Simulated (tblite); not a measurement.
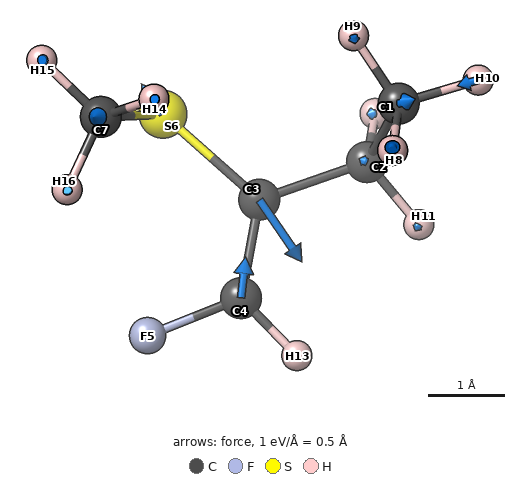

Starting geometry of C$_{5}$H$_{9}$FS with the computed forces as blue arrows. The picture is a ball-and-stick view, seen at a tilt.

All numbers below come from tblite 0.8.0, GFN2-xTB geometry optimisation, gas phase. 

What follows when this structure is relaxed?

It isn't relaxed: the largest force vector, on a C atom, is 2.05 eV/Å. The final displacements have little in common with the starting forces (cosine between the two patterns 0.05). Over 125 geometry steps the energy falls by 16.6 kJ/mol. The atom that moves furthest after the best rigid fit is an H atom (1.15 Å). Largest moves by element: H 1.15 Å, F 0.76 Å, S 0.73 Å, C 0.47 Å. Among the contacts that change: C–S 1.735 → 1.764 Å, C–H 1.108 → 1.087 Å, C–C 1.348 → 1.327 Å, C–C 1.521 → 1.504 Å. Bond angles that change, for instance: C–C–S 121.9° → 128.4°, C–C–S 117.9° → 111.7°, C–S–C 100.2° → 105.5°. Among other motions, groups turn about C–S by about 50°.

Cost: the GFN2-xTB geometry optimisation behind this (16 atoms in its input) took 0.73 s on one thread of Arm Neoverse V1, with a peak memory of 0.18 GiB. The host was shared, so the time is rough.
